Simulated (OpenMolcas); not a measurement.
SnSe (SMILES [Se][Sn]): methods side by side

SnSe has 2 atoms, charge 0, and is taken as a singlet. As SMILES, `[Se][Sn]`. The shape is that of a PBE0-D4/def2-TZVP optimisation.

```xyz
2

Se    0.0000    0.0000    0.0065
Sn    0.0000    0.0000    2.3318
```

Quantity: the energy change with the Se1–Sn2 bond stretched from 2.325 to 2.674 Å, in eV. The values are calculated.

| level | kind | program | value (eV) | CPU time (all runs) |
| --- | --- | --- | --- | --- |
| HF/def2-TZVP (core potential) (restricted) | Hartree–Fock | OpenMolcas | 0.98 | 18 s |
| PBE/def2-TZVP (core potential) (restricted) | GGA | OpenMolcas | 0.59 | 38 s |
| M06-L/def2-TZVP (core potential) (restricted) | meta-GGA | OpenMolcas | 0.67 | 50 s |
| TPSS/def2-TZVP (core potential) (restricted) | meta-GGA | OpenMolcas | 0.65 | 51 s |
| BHLYP/def2-TZVP (core potential) (restricted) | global hybrid | OpenMolcas | 0.88 | 35 s |
| M06-2X/def2-TZVP (core potential) (restricted) | hybrid meta-GGA | OpenMolcas | 0.80 | 44 s |
| PBE0/def2-TZVP (core potential) (restricted) | global hybrid | OpenMolcas | 0.80 | 37 s |
| MP2/def2-TZVP (core potential) (restricted) | perturbation theory | OpenMolcas | 0.82 | 12 s |

The first shape isn't each level's own minimum. The values span 0.59 to 0.98 eV. In the correlated wave-function rows the outer d shell of Se, Sn is correlated, in sets not made for it. Times are those of the runs behind each value, whatever else they computed, on shared processors: orders of magnitude only.

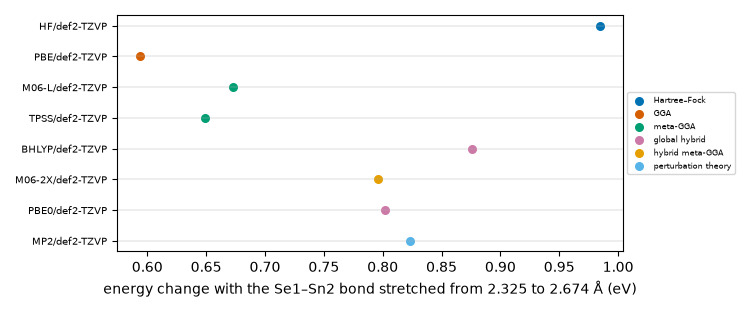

The values of the table, level by level.
